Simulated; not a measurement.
**A low-energy model for TiO2 (1T sheet): bands, U and J**

Wanted: the parameters of a Hubbard-Kanamori model for TiO2 (1T sheet).

Main program and level: unnamed code; non-magnetic PBEsol, then constrained RPA, plane waves, PAW.

### 1. The starting structure

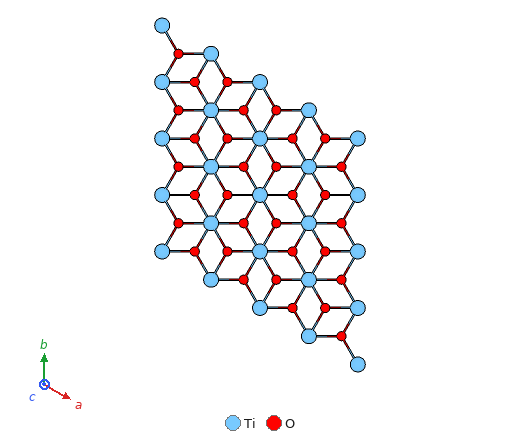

The cell as given, from above (titanium blue, oxygen red). 4×4×1 cells are drawn. Some periodic images of atoms are drawn too.

The cell holds 3 atoms: 1 Ti and 2 O. Its edges and angles: a = 2.958 Å, b = 2.958 Å, c = 28.557 Å, α = 90.0°, β = 90.0°, γ = 120.0°. Vacuum lies along c.

The structure was relaxed with PBEsol. The structure was generated from a model, not taken from a measurement. The runs that relaxed it are not among those shown. The program's search for lower electronic states was switched off, so nothing shows that the state found is the lowest. The default PAW set here is soft_2. Its files were made with PBE. The Coulomb interaction is cut off across the vacuum.

### 2. PBEsol bands and orbital weights

This step: DFT, PBEsol, plane waves, PAW.

The input, input.yaml:

```yaml
crystal:
  lattice:
    - [0.0, 2.09137625, 2.09137625]
    - [2.09137625, -2.09137625, 0.0]
    - [16.48760825, 16.48760825, -16.48760825]
  atoms:
    - { symbol: Ti, position: [0.0, 0.0, 0.3217853089] }
    - { symbol: O, position: [0.3333333333, 0.6666666667, 0.3554250051] }
    - { symbol: O, position: [0.6666666667, 0.3333333333, 0.2881456128] }
  periodic: [true, true, false]
kpoints:
  mp_grid: { grid: [9, 9, 1] }
  band_path:
    path:
      - [0.0, 0.0, 0.0]
      - [0.5, 0.0, 0.0]
      - [0.33333333, 0.33333333, 0.0]
      - [0.0, 0.0, 0.0]
    npoints: 10
hamiltonian:
  xc: pbesol
scf:
  occupations: { method: gaussian, width: 0.08 }
  n_extra_bands: 19
  max_iter: 150
  lower_state_search: "off"
output:
  eigenvalues: true
  forces: true
  stress: true
  fatbands: true
  write_density: true
  write_potential: true
  elf: true
  volumetric_format: npy
```

Started as:

```sh
$ dft run input.yaml --threads 8 --pin off --max-ram 14745MiB --backend cpu --events-out ev --progress --plain --runs-dir out
```

Numbers of over 12 decimals in the logs are rounded to 6 here.

Log:

```text
scf.n_extra_bands = 19 over 12 filled bands (N_el = 24.0): the run solves 31 bands
Engine: dft, aarch64-unknown-linux-gnu
Pseudopotentials: kind: paw
Pseudopotential: Ti, paw, valence charge 12, recommended cutoff 420 eV (normal), Ti.paw
Pseudopotential: O, paw, valence charge 6, recommended cutoff 420 eV (normal), O.paw
Functional definition: PBEsol
  exchange = pbesol_x
  correlation = pbesol_c
Crystal: 3 atoms, lattice volume = 216.343 Å³
Basis set: ecut = 420 eV, 4151 PW (Γ), exchange–correlation on 40×40×384 points (8 copies of the dense FFT grid, shifted against one another)
Bands: 31, of which v1, the nominal top of the filled ones, is band 12 counted from 1 (11 counted from 0)
Symmetry: 12 space group operations
Space group: P-3m1 (ITA 164), of the structure as read, at distance tolerance 6.0e-5 Å
k-points: 12 of 81
Non-local potential: Ti, projectors of the file, l = 0: 3, l = 1: 2, l = 2: 3, l = 3: 1
Non-local potential: O, projectors of the file, l = 0: 2, l = 1: 2, l = 2: 1
PAW form: soft (Blöchl's): semilocal exchange-correlation on the pseudo side does not see the compensation charge
PAW frozen core: Ti, regenerated for the run's functional, and the local potential with it (the file was generated under x = pbe(κ = 0.804, μ = 0.219515), c = pbe(β = 0.066725))
PAW frozen core: O, regenerated for the run's functional, and the local potential with it (the file was generated under x = pbe(κ = 0.804, μ = 0.219515), c = pbe(β = 0.066725))
PAW one-centre angular grid: Ti, 590 points (default); XC on 64 Gauss nodes
PAW one-centre angular grid: O, 110 points (default); XC on 64 Gauss nodes
Initial density: superposition of atomic densities (neutral atoms: chi_scale 0, normalization atom), corrected by the library's trained network
Initial wavefunctions: pseudopotential atomic-orbital guess
Functional: x = pbesol(κ = 0.804, μ = 0.123457), c = pbesol(β = 0.046)
SCF iter   1: F=—  HF=-3599.432961 eV  |F-HF|=—  |Δ(HF+E_count)|=         —  Δρ=7.28e-3  dr2=9.94e-2  ethr=1.77e-3  ⟨swp⟩=9.8  Hψ=2548  notcnv=0  defer=81
preconditioner: auto → none  [insulator: Δε(μ)=2.640 eV  Ē_g=17.059 eV  σ=0.080 eV  W_gap=1.00  n_scr=16 (ndim 8)  ℏωp=10.1 eV  f_vac=0.826  D(μ)=0.00/eV (n_scr^D=0)  ε∞_Penn≈1.4]
SCF iter   2: F=—  HF=-3599.449481 eV  |F-HF|=—  |Δ(HF+E_count)|=   1.65e-2  Δρ=9.19e-3  dr2=1.95e-1  ethr=4.14e-4  ⟨swp⟩=3.4  Hψ=747  notcnv=0  defer=153
SCF iter   3: F=—  HF=-3599.414583 eV  |F-HF|=—  |Δ(HF+E_count)|=   3.49e-2  Δρ=2.28e-3  dr2=9.94e-3  ethr=4.14e-4  ⟨swp⟩=2.8  Hψ=371  notcnv=0  defer=153
SCF iter   4: F=—  HF=-3599.413296 eV  |F-HF|=—  |Δ(HF+E_count)|=   1.29e-3  Δρ=4.67e-4  dr2=3.74e-4  ethr=4.14e-5  ⟨swp⟩=3.4  Hψ=490  notcnv=0  defer=153
SCF iter   5: F=—  HF=-3599.413271 eV  |F-HF|=—  |Δ(HF+E_count)|=   2.57e-5  Δρ=2.37e-4  dr2=1.03e-4  ethr=1.56e-6  ⟨swp⟩=3.2  Hψ=486  notcnv=0  defer=153
SCF iter   6: F=—  HF=-3599.413260 eV  |F-HF|=—  |Δ(HF+E_count)|=   1.07e-5  Δρ=1.15e-4  dr2=2.39e-5  ethr=4.30e-7  ⟨swp⟩=2.3  Hψ=314  notcnv=0  defer=153
SCF iter   7: F=—  HF=-3599.413334 eV  |F-HF|=—  |Δ(HF+E_count)|=   7.46e-5  Δρ=1.86e-5  dr2=7.37e-7  ethr=9.95e-8  ⟨swp⟩=2.4  Hψ=525  notcnv=0  defer=154
SCF iter   8: F=-3599.413335 eV  HF=-3599.413335 eV  |F-HF|=1.59e-9  |Δ(HF+E_count)|=   2.54e-8  Δρ=1.54e-6  dr2=3.43e-9  ethr=4.17e-10  ⟨swp⟩=30.1  Hψ=5066  notcnv=0
SCF 1 converged in 8 iterations: F = -3599.413335 eV  dr2 = 3.43e-9
  greatest PAW one-centre occupation: 0.999 electrons in one spin orbital (limit 2), on the Ti atom at site 0 (counted from 0), in its partial waves of l = 0
NSCF: frozen V_eff on 31 k-points
WARN: The output density's exchange-correlation potential varies sharply where the density is thin. Do not read a vacuum level from v_tot or v_xc, or from such a field of the output density. On a cell that repeats whose density bears no net charge and no dipole along the vacuum's axis use v_es (v_loc + v_h of the components); under efield.dipole_correction with no amplitude use v_es + v_field, which holds any externa [...]
SCF converged after 8 iterations
Free energy (F): -3599.413335 eV
Harris-Foulkes:  -3599.413335 eV  (|F-HF|=1.59e-9)
Internal energy: -3599.413335 eV  (E = F + TS)
E sigma→0 (E₀):  -3599.413335 eV
Fermi energy:    -6.980847 eV
--- Per-component energies (eV) ---
  E_band       = -597.918465
  E_kinetic    = 622.357873
  E_local      = -44112.096863  (includes V_loc(G=0)·N_el)
  E_nonlocal   = 100.308495
  E_hartree    = 21669.475264
  E_xc         = -243.530972
  E_vxc        = -309.929142  (∫ρ·V_xc dr)
  E_paw        = -1324.356239  (= ΣΔE_a)
  E_vpaw       = -237.517224  (= ΣTr[D̂ρ^β])
  E_aug_tail   = 0.005116  (compensation charges beyond the density's cutoff)
  E_ewald      = 19688.214032
  E_core_change = 0.209960  (= ΣΔE_core)
  E_smearing   = -0.000000  (= −TS)
  E_closure    = 0.000000  (closes the sum)
  Σ components = -3599.413335   (vs F -3599.413335, Δ=0.00e0)
--- Forces (eV/Å), atoms counted from 1 ---
  atom   1  Ti     0.00000000     0.00000000     0.00000000
  atom   2  O     -0.00019731    -0.00019731     0.00019731
  atom   3  O      0.00019731     0.00019731    -0.00019731
  max |Σ_I F_I| component: 9.24e-18 eV/Å
--- 2D stress c σ (N/m, compression-positive) ---
        0.003055      -0.001528       0.001528
       -0.001528       0.003055       0.001528
        0.001528       0.001528       0.003055
  P = ½ c Tr σ = 0.0046 N/m
--- Band table (eV; the first three rows and the last of 12) ---
  k-point 0: bands = [... 8 lower, -12.0776, -9.0476, -8.5117, -8.5117, -5.5691, -5.5691, -3.7659, -1.1845 (-1.1845°), ... 15 higher]
  k-point 1: bands = [... 8 lower, -11.9453, -9.1594, -8.7836, -8.7589, -5.4063, -5.2732, -3.8155, -1.6098 (-1.6098°), ... 15 higher]
  k-point 2: bands = [... 8 lower, -11.5184, -10.2719, -9.2637, -8.4145, -5.2051, -4.7633, -3.9862, -2.1304, ... 15 higher]
  k-point 11: bands = [... 8 lower, -11.1872, -9.8375, -9.8375, -9.4378, -5.3325, -4.2192, -4.2192, -1.7609, ... 15 higher]
  ° read free of the cell's end (the report's vacuum.weakly_bound_levels)
```

Elapsed: 2.7 s, on 8 threads of Arm Neoverse V2, shared host; peak memory 0.61 GiB; 19 s of CPU time.

The column dr2 measures how far the density is from self-consistency, as an energy; F and HF (Harris–Foulkes) agree once it is small.

Numbers from this step:

```yaml
filled_bands: 12
gap: 2.793 eV
valence_top_at: k = (0.133, 0.133, 0.000)
conduction_bottom_at: Γ
least_direct_gap: 2.943 eV
```

The gap is indirect, with the least direct gap 0.15 eV higher.

Electronic bands along the path, in eV, zero at the Fermi level:

```csv
point,band 9,band 10,band 11,band 12,band 13,band 14,band 15,band 16
Γ,-5.10,-2.07,-1.53,-1.53,1.41,1.41,3.21,5.80
M,-3.98,-3.14,-2.57,-2.05,1.66,2.52,2.61,5.29
K,-4.21,-2.86,-2.86,-2.46,1.65,2.76,2.76,5.22
Γ,-5.10,-2.07,-1.53,-1.53,1.41,1.41,3.21,5.80
```

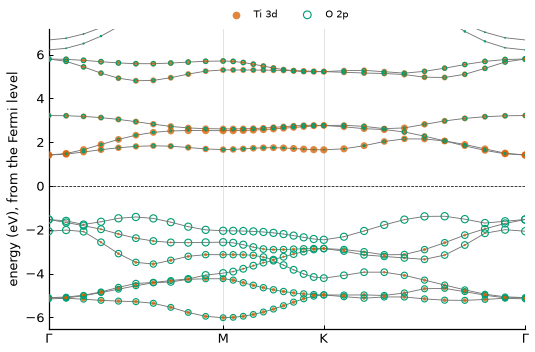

Electronic bands along the path; dots are coloured as in the legend, and their area grows with the weight.

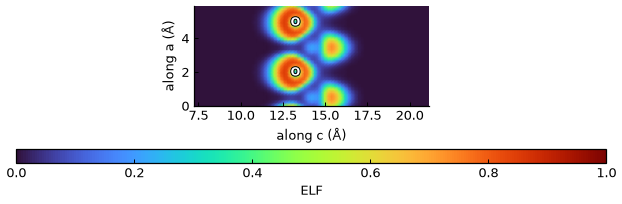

ELF in the ca plane at fractional y = 0.333, with atoms of O within 0.2 Å of it. It is the smooth field of the valence electrons, not physical close to the nuclei. The far vacuum is left out of the map.

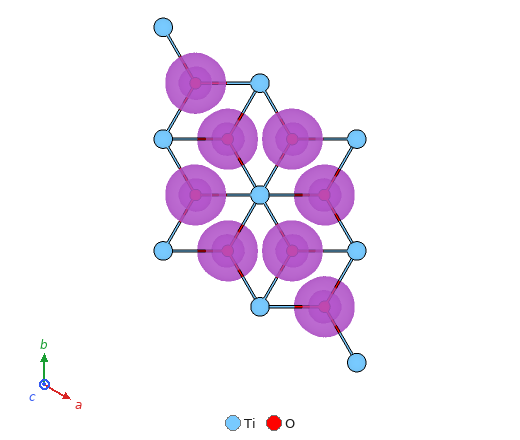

Surface of ELF = 0.77. 2×2×1 cells are drawn.

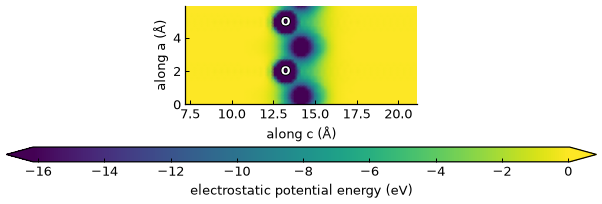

Electrostatic potential energy in the ca plane at fractional y = 0.333, with atoms of O within 0.2 Å of it. With pseudopotentials it is smooth inside the atoms' cores, unlike the true potential. The far vacuum is left out of the map.

### 3. Constrained RPA: Ti t2g, bands c1 to c3, 6×6×1 mesh, medium accuracy

Constrained RPA screens the interaction with every transition except those inside the target bands, which a later many-body model would treat itself.

This step: constrained RPA on PBEsol, plane waves, PAW.

input.yaml, the sections that differ from step 2:

```yaml
kpoints:
  mp_grid: { grid: [9, 9, 1] }
output:
  crpa:
    kmesh: [6, 6, 1]
    target_bands: [c1, c3]
    projections: [{ species: Ti, l: d, shell: 3, orbitals: [dxz, dyz, dxy] }]
  local_orbitals:
    kmesh: [12, 12, 1]
    orbitals: [{ species: Ti, l: d, shell: 3, orbitals: [dxz, dyz, dxy] }]
    window: { bands: [c1, c3] }
    seedname: lo
# crystal, hamiltonian, scf: as in step 2
```

Log:

```text
[...]
Crystal: 3 atoms, lattice volume = 216.343 Å³
Basis set: ecut = 420 eV, 4151 PW (Γ)
Bands: 31, of which v1, the nominal top of the filled ones, is band 12 counted from 1 (11 counted from 0)
Symmetry: 12 space group operations
[...]
k-points: 12 of 81
[...]
SCF iter   1: F=—  HF=-3599.433055 eV  |F-HF|=—  |Δ(HF+E_count)|=         —  Δρ=7.28e-3  dr2=9.94e-2  ethr=1.77e-3  ⟨swp⟩=9.8  Hψ=2548  notcnv=0  defer=82
[...]
SCF iter   8: F=-3599.413444 eV  HF=-3599.413444 eV  |F-HF|=9.60e-10  |Δ(HF+E_count)|=   1.18e-7  Δρ=1.48e-6  dr2=2.92e-9  ethr=4.17e-10  ⟨swp⟩=20.8  Hψ=3612  notcnv=0
SCF 1 converged in 8 iterations: F = -3599.413444 eV  dr2 = 2.92e-9
[...]
NSCF: frozen V_eff on 22 k-points
[...]
cRPA screening: q 1/36
cRPA screening: q 2/36
cRPA screening: q 8/36 (q-point 3)
cRPA screening: q 14/36 (q-point 4)
cRPA screening: q 17/36 (q-point 8)
cRPA screening: q 23/36 (q-point 9)
cRPA screening: q 35/36 (q-point 15)
SCF converged after 8 iterations
Free energy (F): -3599.413444 eV
[...]
Internal energy: -3599.413444 eV  (E = F + TS)
E sigma→0 (E₀):  -3599.413444 eV
Fermi energy:    -6.980776 eV
[...]
--- Band table (eV; the first three rows and the last of 12) ---
  k-point 0: bands = [... 8 lower, -12.0775, -9.0475, -8.5116, -8.5116, -5.5690, -5.5690, -3.7659, -1.1845 (-1.1845°), ... 15 higher]
  k-point 1: bands = [... 8 lower, -11.9453, -9.1593, -8.7835, -8.7589, -5.4062, -5.2732, -3.8154, -1.6096 (-1.6096°), ... 15 higher]
  k-point 2: bands = [... 8 lower, -11.5183, -10.2719, -9.2636, -8.4145, -5.2051, -4.7632, -3.9861, -2.1302, ... 15 higher]
  k-point 11: bands = [... 8 lower, -11.1872, -9.8375, -9.8375, -9.4377, -5.3324, -4.2192, -4.2192, -1.7609, ... 15 higher]
  ° read free of the cell's end (the report's vacuum.weakly_bound_levels)
  °? not known for the slab's own: over its row's bound_up_to_ev there, or no deeper under its free states than its continued_xc_part_ev in size
--- cRPA (band scheme, projected local orbitals): target bands 13..15 (1-based), 3 Wannier function(s), 6×6×1 mesh, 30 bands' worth read of 35 solved, ecut_chi 136.0 eV, v(q+G=0) probe_charge, pair densities all_electron ---
  bands read: the sum over 30 bands ends inside a degenerate multiplet in 2 slots, whose members it reads at an even weight; the widest, k=14: bands 30 to 31 (counted from 1) at 1/2 each
  χ-basis size per q: N_G = 763..798
  window electrons = 0.0000, filled by tetrahedron_uncorrected; constrained ε̄⁻¹(q = 0, 0) head = 0.669755; min gauge Gram eig = 0.6279
  Kanamori averages over each shell's own Wannier functions (sites counted from 0, functions from 1):
    Site 0, 3D, 3 of 5 d orbitals (Wannier functions 1, 2, 3; wannier90's mr 2, 3, 5):
      screened: U = 4.4501 eV, U' = 3.6043 eV, J = 0.4125 eV
      screened, to within: U = 1.1e-2 eV, U' = 1.1e-2 eV, J = 6.1e-4 eV
      bare: V = 15.7057 eV, V' = 14.5456 eV, J = 0.5504 eV
  Hermiticity witness max|P − P†| over intra, direct and exchange elements: 1.78e-15 eV (screened), 4.10e-17 eV (bare)
  Reality witness max|Im| over intra, direct and exchange elements: 7.57e-17 eV (screened), 4.86e-17 eV (bare)
```

Elapsed: 24 s, on 8 threads; peak memory 1.9 GiB.

Numbers from this step:

```yaml
u: 4.450 eV
u_prime_inter_orbital: 3.604 eV
j: 0.4125 eV
bare_v: 15.71 eV
bare_j: 0.5504 eV
stated_bound_on_u: 0.01008 eV
u_over_bare_v: 0.2833
electrons_in_the_window: 0
head_of_the_constrained_inverse_dielectric_matrix: 0.6698
least_eigenvalue_of_the_projection_s_overlap: 0.6279
target_functions: 3
bands_in_the_sums: 30
r_m_s_miss_of_the_model_bands: 1.35e-4 eV
width_of_the_target_bands: 1.803 eV
weight_of_the_projected_orbitals_in_the_window: 0.8326
```

On the Ti t2g shell, screening brings the on-site interaction from 15.7 eV down to U = 4.45 eV.

Kanamori averages over each shell's functions. Crpa shells, by row:

```csv
site,element,shell,orbitals,U (eV),U' (eV),J (eV),bare V (eV),bare V' (eV),bare J (eV),bound on U (eV)
1,Ti,3D,3,4.45,3.604,0.4125,15.71,14.55,0.5504,0.01009
```

Density-density elements U_iijj, eV. U matrix, by row:

```csv
orbital,Ti1 dxz,Ti1 dyz,Ti1 dxy
Ti1 dxz,4.45,3.604,3.604
Ti1 dyz,3.604,4.45,3.604
Ti1 dxy,3.604,3.604,4.45
```

Exchange elements U_ijji, eV. J matrix, by row:

```csv
orbital,Ti1 dxz,Ti1 dyz,Ti1 dxy
Ti1 dxz,-,0.412,0.412
Ti1 dyz,0.412,-,0.412
Ti1 dxy,0.412,0.412,-
```

Projected local orbitals of the target window. The electronic bands at the labelled points (eV, zero at the Fermi level; # counts the bands kept):

```csv
point,#1,#2,#3
Γ,1.41,1.41,3.21
M,1.66,2.52,2.61
K,1.65,2.76,2.76
Γ,1.41,1.41,3.21
```

The same for Kohn-Sham, solved directly:

```csv
point,#1,#2,#3
Γ,1.41,1.41,3.21
M,1.66,2.52,2.61
K,1.65,2.76,2.76
Γ,1.41,1.41,3.21
```

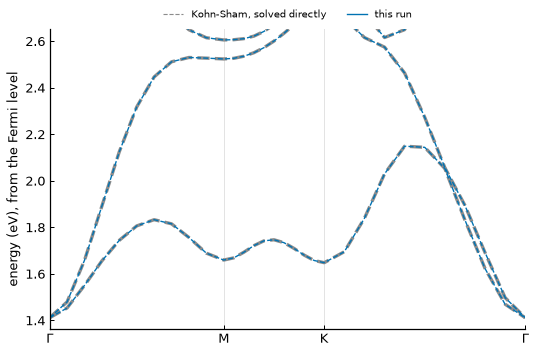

Electronic bands along the path; dashed: Kohn-Sham, solved directly.

Onsite levels, by row:

```csv
orbital,level less Fermi level (eV)
Ti1 dxz,2.336
Ti1 dyz,2.336
Ti1 dxy,2.336
```

Largest distinct elements between sites. Hoppings, by row:

```csv
from,to,cell,distance (Å),t (eV)
Ti1 dxz,Ti1 dxz,-1 -1 0,2.958,-0.1461
Ti1 dxy,Ti1 dyz,-1 -1 0,2.958,-0.1417
Ti1 dyz,Ti1 dxy,-1 0 0,2.958,-0.0823
Ti1 dxy,Ti1 dxy,0 -2 0,5.915,-0.0673
Ti1 dxy,Ti1 dxy,1 0 0,2.958,0.0449
Ti1 dxz,Ti1 dyz,2 1 0,5.123,-0.0172
Ti1 dyz,Ti1 dyz,2 1 0,5.123,-0.015
Ti1 dyz,Ti1 dxy,0 2 0,5.915,-0.007
Ti1 dxz,Ti1 dxy,1 -1 0,5.123,0.0063
Ti1 dxy,Ti1 dyz,2 2 0,5.915,0.0044
Ti1 dxy,Ti1 dxy,0 3 0,8.873,-0.004
Ti1 dxy,Ti1 dxz,3 2 0,7.825,-0.0039
```

(Part 1 of 3 ends here.)

[Paths, hosts, dates, memory and timing lines, banners, echoed tables and standing remarks are left out of the program output.]

[Logs are printed without paths, hosts, clocks, repeated set-up lines and the standing remarks that a program may print on its own settings, such as how far it seeks lower states.]

[Runs of the session that timed out or met a known fault of the program may be left out.]

[Hosts, paths, dates, database ids (printed as entryN), source tags and the programs' standing remarks are cut or masked in the printed files.]
